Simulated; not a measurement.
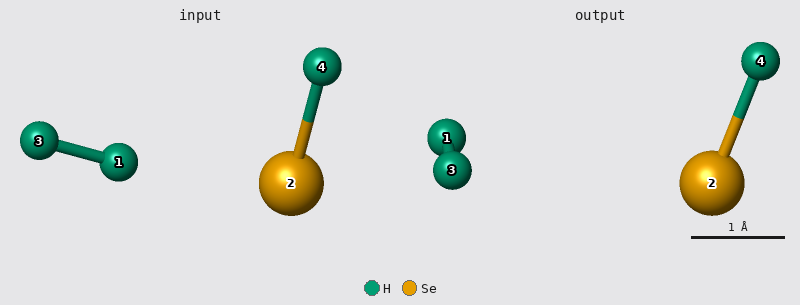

The structure of H3Se (multiplicity 2) (coarse preliminary run) before (left) and after (right) a saddle-point search, at one scale.

A ball-and-stick model, seen at a tilt.

The reaction that was planned forms H1–H3 and breaks H1–Se2 (atoms numbered from 1 in input order).

All numbers below come from UKS PBE0-D4/def2-SVP.

What changed between the two?

Answer. The relaxation stopped without meeting its thresholds, so the last structure isn't shown to be converged. The largest move after the best rigid fit is that of H1, 0.84 Å. By element the largest moves are H 0.84 Å, Se 0.27 Å. Among the contacts that change: H1–Se2 1.995 → 2.933 Å, H1–H3 0.969 → 0.762 Å, Se2–H4 1.473 → 1.480 Å. The search stopped after 70 steps with a largest force component of 0.14 eV/Å and a curvature of 0.32 eV/Å² along the mode that it followed. The run took of the order of 8 core-minutes on a shared host.
